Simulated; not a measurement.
**HgO3: a trial structure relaxed**

Where does HgO3 go from the start given, Ni3Sn (D0_19) type (P6_3/mmc, No. 194)?

Method: DFT PBE, scalar-relativistic, plane waves, PAW.

## 1. The structure to begin with

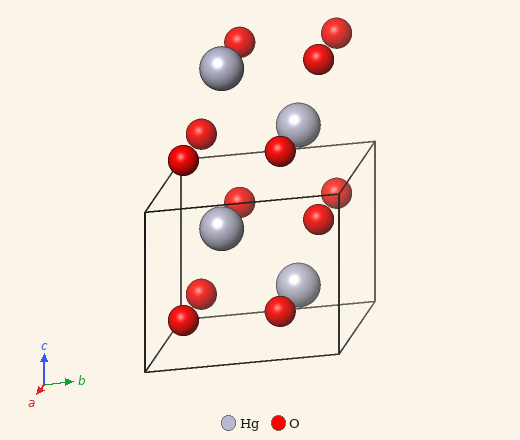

Start, viewed slightly off an axis; mercury light grey, oxygen red. 1×1×2 cells are drawn.

Coordinates:

```
Hg O
1.0
     5.18314    0.00000    0.00000
    -2.59157    4.48873    0.00000
     0.00000    0.00000    4.16027
Hg O
2 6
Direct
  0.33333 0.66667 0.25000
  0.66667 0.33333 0.75000
  0.83300 0.66600 0.25000
  0.16700 0.83300 0.75000
  0.33400 0.16700 0.25000
  0.16700 0.33400 0.75000
  0.83300 0.16700 0.25000
  0.66600 0.83300 0.75000
```

## 2. Quick check of gap, pressure and forces

Input file input.yaml:

```yaml
crystal:
  lattice:
    - [5.1831435305, 0.0, 0.0]
    - [-2.5915717652, 4.4887339689, 0.0]
    - [0.0, 0.0, 4.1602724024]
  atoms:
    - { symbol: Hg, position: [0.3333333333, 0.6666666667, 0.25] }
    - { symbol: Hg, position: [0.6666666667, 0.3333333333, 0.75] }
    - { symbol: O, position: [0.833, 0.666, 0.25] }
    - { symbol: O, position: [0.167, 0.833, 0.75] }
    - { symbol: O, position: [0.334, 0.167, 0.25] }
    - { symbol: O, position: [0.167, 0.334, 0.75] }
    - { symbol: O, position: [0.833, 0.167, 0.25] }
    - { symbol: O, position: [0.666, 0.833, 0.75] }
basis:
  ecutwfc: 420
kpoints:
  mp_grid: { grid: [6, 6, 4] }
hamiltonian:
  xc: pbe
scf:
  occupations: { method: gaussian, width: 0.1 }
  lower_state_search: "off"
output:
  forces: true
  stress: true
  eigenvalues: true
```

Launch:

```sh
$ dft run input.yaml --threads 1 --pin off --max-ram 2560MiB --backend cpu --events-out ev --progress --plain --runs-dir out
```

What it wrote, cut to the lines that bear on the results:

```text
Warning: RAYON_NUM_THREADS=1 ignored (pool sized by the plan → 1); use --threads N
[...]
Pseudopotentials: kind: paw
Pseudopotential: Hg, paw, valence charge 20, recommended cutoff 420 eV (normal), Hg.paw
Pseudopotential: O, paw, valence charge 6, recommended cutoff 420 eV (normal), O.paw
Functional definition: PBE
[...]
Crystal: 8 atoms, lattice volume = 96.792 Å³
Basis set: ecut = 420 eV, 1879 PW (Γ), exchange–correlation on 72×72×60 points (8 copies of the dense FFT grid, shifted against one another)
Bands: 46, of which v1, the nominal top of the filled ones, is band 38 counted from 1 (37 counted from 0)
Symmetry: 24 space group operations
Space group: P63/mmc (ITA 194), of the structure as read, at distance tolerance 4.6e-5 Å
[...]
Entropy (-TS):   -0.108301 eV (-13.538 meV/atom)
Fermi energy:    8.178182 eV
[...]
--- Forces (eV/Å), atoms counted from 1 ---
  atom   1  Hg     0.00000000    -0.00000000     0.00000000
  atom   2  Hg    -0.00000000     0.00000000     0.00000000
  atom   3  O     -0.00000000    -0.50495386     0.00000000
  atom   4  O      0.43730287    -0.25247693     0.00000000
  atom   5  O      0.43730287     0.25247693     0.00000000
  atom   6  O      0.00000000     0.50495386     0.00000000
  atom   7  O     -0.43730287     0.25247693     0.00000000
  atom   8  O     -0.43730287    -0.25247693     0.00000000
[...]
--- Stress (GPa, compression-positive) ---
       -7.530809       0.000000       0.000000
       -0.000000      -7.530809       0.000000
        0.000000       0.000000      -7.937840
  P = ⅓ Tr σ = -7.6665 GPa (-76.665 kbar)
--- Band table (eV; the first three rows and the last of 21) ---
[...]
```

Wall time 5.4 s (1 thread of Arm Neoverse V1, shared host); peak memory 0.36 GiB.

Read-out: pressure -7.7 GPa, largest force 0.50 eV/Å, gap on this mesh none (metal). Stress or forces are large, so a loose relaxation on a coarse mesh comes first.

[end of part 1 of 4]
